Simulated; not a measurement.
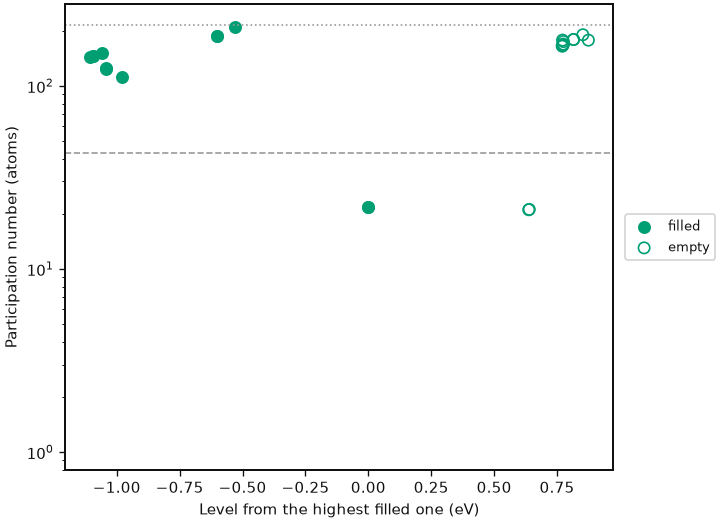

Levels near the gap of a 214-atom cell against the number of atoms over which each spreads (dotted: all atoms; dashed: a fifth of them). Host Si with a vacancy of Si and a vacancy of Si.

System: Si$_{214}$ (defect cell), 214 atoms in the cell, cell charge −2 e.

DFT, HSE06, PAW, plane waves, one k point, Γ.

Which of these levels are localised (under the dashed line)?

Answer. 4 of the 24 levels shown spread over less than a fifth of the cell: 0.00 eV (filled, over about 22 atoms, mostly Si), 0.00 eV (filled, over about 22 atoms, mostly Si), 0.64 eV (empty, over about 21 atoms, mostly Si) and 0.64 eV (empty, over about 21 atoms, mostly Si).

How far apart are the highest filled and the lowest empty level?

Answer. The lowest empty level lies 0.64 eV above the highest filled one.

One k point in a finite cell, so levels carry errors of tenths of an eV.

The HSE06 single point behind this (214 atoms in its input) needed 4.6 min (wall time) on one NVIDIA GB300 GPU, with 8 threads of Arm Neoverse V2. The host was shared, so the time is rough. The program was a development build.
